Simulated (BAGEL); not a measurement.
# doublet [C2F2]+: levels of theory compared

Aim: a comparison of 6 runs (UHF/STO-3G, UHF/3-21G, ROHF/6-31G*, UHF/6-31G*, ROHF/cc-pVTZ, UHF/cc-pVTZ) of doublet [C2F2]+. 

The calculation is run with BAGEL 1.2.2.

8 further runs of the same task are left out: 8 set aside as unsound or not needed.

### 1 The molecule

[C2F2]+ has 4 atoms, charge +1, and is taken as a doublet. SMILES of the parent species: `FC#CF`. The coordinates come from a PBE0-D4/def2-TZVP relaxation. That shape belongs to the parent species and isn't relaxed for this state.

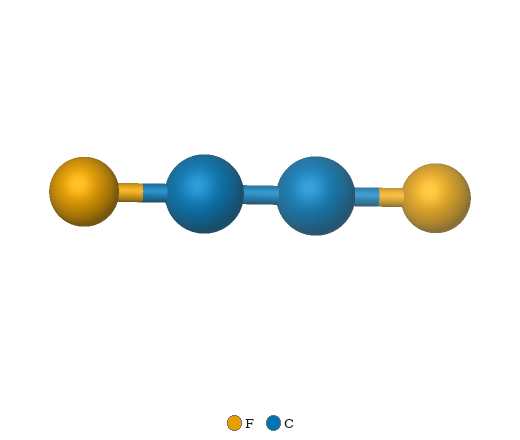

The structure, seen from a chosen angle (fluorine amber, carbon blue).

### 2 The energy at UHF/STO-3G (density fitting with qzvpp-jkfit) (run 1)

Contents of input.json:

```json
{ "bagel": [

{
  "title": "molecule",
  "basis": "sto-3g",
  "df_basis": "qzvpp-jkfit",
  "angstrom": "true",
  "geometry": [
    { "atom": "F", "xyz": [      -0.136400,       0.128000,       1.852800 ] },
    { "atom": "C", "xyz": [      -0.033700,       0.030200,       0.583200 ] },
    { "atom": "C", "xyz": [       0.061400,      -0.060400,      -0.593400 ] },
    { "atom": "F", "xyz": [       0.164100,      -0.158200,      -1.863000 ] }
  ]
},

{ "title": "uhf", "charge": 1, "nopen": 1 },

{ "title": "print", "file": "orbitals.molden", "orbitals": "true" }

]}
```

Launch:

```console
$ BAGEL_NUM_THREADS=1 BAGEL input.json > input.out
```

Standard output:

```text
* using 1 threads per process

  ===============================================================
  ===============================================================

  *** Geometry ***

  { "atom" : "F", "xyz" : [     -0.257759,      0.241885,      3.501285 ] },
  { "atom" : "C", "xyz" : [     -0.063684,      0.057070,      1.102088 ] },
  { "atom" : "C", "xyz" : [      0.116029,     -0.114139,     -1.121363 ] },
  { "atom" : "F", "xyz" : [      0.310104,     -0.298955,     -3.520560 ] },

  Number of auxiliary basis functions:      304

  Since a DF basis is specified, we compute 2- and 3-index integrals:
    o Being stored without compression. Storage requirement is 0.001 GB

  Number of basis functions:       20
  Number of electrons      :       30

    * METHOD: MOLECULE                             0.11

  *** Open-shell HF ***

  === Nuclear Repulsion ===
    95.5109969519

      * DIIS with orbital gradients will be used.

  === UHF iteration (sto-3g) ===
      0       -270.35098079          0.05169027           0.00
      1       -270.42342917          0.02300288           0.01
      2       -270.43548577          0.00978203           0.00
      3       -270.43789823          0.00138554           0.01
      4       -270.43804074          0.00031367           0.01
      5       -270.43805234          0.00011215           0.00
      6       -270.43805567          0.00005264           0.00
      7       -270.43805658          0.00000499           0.00
      8       -270.43805659          0.00000118           0.00
      9       -270.43805659          0.00000011           0.00
     10       -270.43805659          0.00000005           0.00
     11       -270.43805659          0.00000004           0.00
     12       -270.43805659          0.00000002           0.01
     13       -270.43805659          0.00000001           0.00
    * SCF iteration converged.

    * S^2 (UHF) is 0.7542

    * Permanent dipole moment:
           (   -0.000000,     0.000000,     0.000000) a.u.

    * METHOD: UHF                                  0.10

    * METHOD: PRINT                                0.00

  ===============================================================
```

Wall time 0.4 s (1 thread of AMD EPYC 7B13 (Zen 3), shared host).

### 3 A single-point energy at UHF/3-21G (density fitting with qzvpp-jkfit) (run 2)

Contents of input.json:

```json
{ "bagel" : [

{
  "title" : "molecule",
  "basis" : "3-21g",
  "df_basis" : "qzvpp-jkfit",
  "angstrom" : true,
  "geometry" : [
    { "atom" : "F", "xyz" : [   -0.136400,    0.128000,    1.852800 ] },
    { "atom" : "C", "xyz" : [   -0.033700,    0.030200,    0.583200 ] },
    { "atom" : "C", "xyz" : [    0.061400,   -0.060400,   -0.593400 ] },
    { "atom" : "F", "xyz" : [    0.164100,   -0.158200,   -1.863000 ] }
  ]
},
{ "title" : "uhf", "charge" : 1, "nopen" : 1 },
{ "title" : "print", "file" : "orbitals.molden", "orbitals" : true }

]}
```

Launch:

```console
$ BAGEL_NUM_THREADS=1 BAGEL input.json > input.out
```

Standard output:

```text
* using 1 threads per process

  ===============================================================
  ===============================================================

  *** Geometry ***

  { "atom" : "F", "xyz" : [     -0.257759,      0.241885,      3.501285 ] },
  { "atom" : "C", "xyz" : [     -0.063684,      0.057070,      1.102088 ] },
  { "atom" : "C", "xyz" : [      0.116029,     -0.114139,     -1.121363 ] },
  { "atom" : "F", "xyz" : [      0.310104,     -0.298955,     -3.520560 ] },

  Number of auxiliary basis functions:      304

  Since a DF basis is specified, we compute 2- and 3-index integrals:
    o Being stored without compression. Storage requirement is 0.003 GB

  Number of basis functions:       36
  Number of electrons      :       30

    * METHOD: MOLECULE                             0.06

  *** Open-shell HF ***

  === Nuclear Repulsion ===
    95.5109969519

      * DIIS with orbital gradients will be used.

  === UHF iteration (3-21g) ===
      0       -272.45910213          0.06526576           0.01
      1       -272.54081503          0.04259731           0.01
      2       -272.56222413          0.03082431           0.01
      3       -272.58033408          0.00190875           0.01
      4       -272.58055340          0.00064005           0.01
      5       -272.58059446          0.00027209           0.01
      6       -272.58060893          0.00006726           0.01
      7       -272.58061104          0.00003259           0.01
      8       -272.58061183          0.00000376           0.01
      9       -272.58061184          0.00000143           0.01
     10       -272.58061184          0.00000049           0.01
     11       -272.58061184          0.00000011           0.01
     12       -272.58061184          0.00000004           0.01
     13       -272.58061184          0.00000002           0.01
     14       -272.58061184          0.00000001           0.01
    * SCF iteration converged.

    * S^2 (UHF) is 0.7538

    * Permanent dipole moment:
           (   -0.000000,     0.000000,     0.000000) a.u.

    * METHOD: UHF                                  0.24

    * METHOD: PRINT                                0.01

  ===============================================================
```

Run time: 0.5 s. Hardware: 1 thread of AMD EPYC 7B13 (Zen 3), shared host.

Runs 3 to 5 aren't shown in full; the table further down has their settings and results.

### 4 The energy at UHF/cc-pVTZ (density fitting with qzvpp-jkfit) (run 6)

Edit input.json of step 3 so:

```diff
@@ -4,3 +4,3 @@
   "title" : "molecule",
-  "basis" : "3-21g",
+  "basis" : "cc-pvtz.json",
   "df_basis" : "qzvpp-jkfit",
@@ -14,4 +14,12 @@
 },
-{ "title" : "uhf", "charge" : 1, "nopen" : 1 },
-{ "title" : "print", "file" : "orbitals.molden", "orbitals" : true }
+{
+  "title" : "uhf",
+  "charge" : 1,
+  "nopen" : 1
+},
+{
+  "title" : "print",
+  "file" : "orbitals.molden",
+  "orbitals" : true
+}
```

The basis set cc-pVTZ is read from a file made from the Basis Set Exchange's data (not shown).

Launch:

```console
$ BAGEL_NUM_THREADS=1 BAGEL input.json > input.out
```

Standard output:

```text
* using 1 threads per process

  ===============================================================
  ===============================================================

  *** Geometry ***

  { "atom" : "F", "xyz" : [     -0.257759,      0.241885,      3.501285 ] },
  { "atom" : "C", "xyz" : [     -0.063684,      0.057070,      1.102088 ] },
  { "atom" : "C", "xyz" : [      0.116029,     -0.114139,     -1.121363 ] },
  { "atom" : "F", "xyz" : [      0.310104,     -0.298955,     -3.520560 ] },

  Number of auxiliary basis functions:      304

  Since a DF basis is specified, we compute 2- and 3-index integrals:
    o Being stored without compression. Storage requirement is 0.035 GB

  Number of basis functions:      120
  Number of electrons      :       30

    * METHOD: MOLECULE                             0.16

  *** Open-shell HF ***

  === Nuclear Repulsion ===
    95.5109969519

      * DIIS with orbital gradients will be used.

  === UHF iteration (cc-pvtz.json) ===
      0       -273.96875713          0.03990506           0.08
      1       -274.07733505          0.03100313           0.09
      2       -274.13218837          0.02099979           0.08
      3       -274.19059053          0.00105348           0.08
      4       -274.19091832          0.00039095           0.08
      5       -274.19096454          0.00015782           0.08
      6       -274.19098370          0.00003482           0.09
      7       -274.19098586          0.00001042           0.09
      8       -274.19098633          0.00000510           0.08
      9       -274.19098650          0.00000109           0.08
     10       -274.19098651          0.00000027           0.09
     11       -274.19098651          0.00000008           0.09
     12       -274.19098651          0.00000005           0.09
     13       -274.19098651          0.00000003           0.09
     14       -274.19098651          0.00000001           0.08
     15       -274.19098651          0.00000000           0.08
    * SCF iteration converged.

    * S^2 (UHF) is 0.7551

    * Permanent dipole moment:
           (   -0.000000,     0.000000,     0.000000) a.u.

    * METHOD: UHF                                  1.46

    * METHOD: PRINT                                0.06

  ===============================================================
```

It took 1.9 s on 1 thread of AMD EPYC 7B13 (Zen 3), shared host; peak memory 0.1 GiB.

### 5 All runs side by side

```tsv
run	level	energy (Eh)	⟨S²⟩	wall time
1	UHF/STO-3G (density fitting with qzvpp-jkfit)	-270.438057	0.754	0.4 s
2	UHF/3-21G (density fitting with qzvpp-jkfit)	-272.580612	0.754	0.5 s
3	ROHF/6-31G* (density fitting with qzvpp-jkfit, spherical functions)	-274.077596	0.750	0.73 s
4	UHF/6-31G* (density fitting with qzvpp-jkfit, spherical functions)	-274.079937	0.754	0.77 s
5	ROHF/cc-pVTZ (density fitting with qzvpp-jkfit)	-274.187987	0.750	1.7 s
6	UHF/cc-pVTZ (density fitting with qzvpp-jkfit)	-274.190987	0.755	1.9 s
```

### 6 Outcome

| quantity | value |
| --- | --- |
| run 6: total energy | -274.19099 Eh |
| run 6: ⟨S²⟩ | 0.755 |

In words: In run 1 the basis is minimal, so the values are rough. All runs together took 6 s, the longest 1.9 s.
